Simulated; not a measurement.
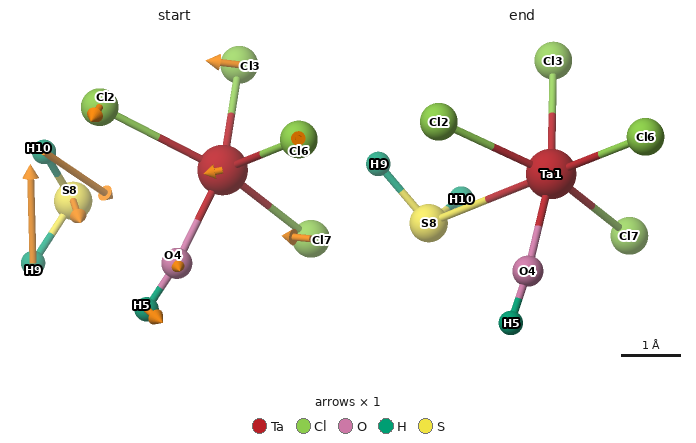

The structure of TaH3SOCl4 before (left) and after (right) a relaxation, at one scale. The orange arrows give the displacements, at their true length.

Style: ball-and-stick. Shown at a tilt.

The run was meant to prepare an end point of a later path (reaction) calculation, from a guessed geometry; whether the relaxed structure still is that end point isn't judged here.

These are results of an electronic-structure code, RHF/def2-SVP, not measurements. Settings: no spin polarisation; force threshold 0.03 eV/Å; at most 50 steps.

### Summarise the run.

The relaxation stopped without meeting its thresholds, so the last structure isn't shown to be converged. It used up its limit of 50 steps. The energy falls by 6.73 kcal/mol in 38 accepted moves (49 points after the start). The largest force component goes from 0.87 to 0.055 eV/Å. The line search rejected the trial steps at points 11, 15, 17, 18, 21, 31, 35, 37 and more of the run, counted from 0. The forces were under the threshold at step 19 (counted from 0), but the run went on from there. H10 moves most after the best rigid fit: 2.04 Å. By element the largest moves are H 2.04 Å, S 0.76 Å, Cl 0.60 Å, Ta 0.34 Å, O 0.25 Å. Some distances before and after: Ta1–S8 3.696 → 2.993 Å, Ta1–Cl2 2.446 → 2.372 Å, S8–H10 1.371 → 1.336 Å, Ta1–Cl3 2.346 → 2.381 Å. New bonds form, among them: Ta1–S8 (3.70 → 2.99 Å). Among the angles between lasting bonds that change: Cl3–Ta1–O4 151.7° → 163.0°, Cl3–Ta1–Cl6 104.3° → 97.9°, Ta1–O4–H5 159.0° → 164.8°. The run took 2 min on 4 threads of Arm Neoverse V1, on a shared host, peak memory 0.51 GiB.

Limits of the set-up: the start holds two separate molecules, 2.6 Å apart at their closest, whose relative position is a soft coordinate and is computed without a dispersion correction; Hartree-Fock leaves out electron correlation.
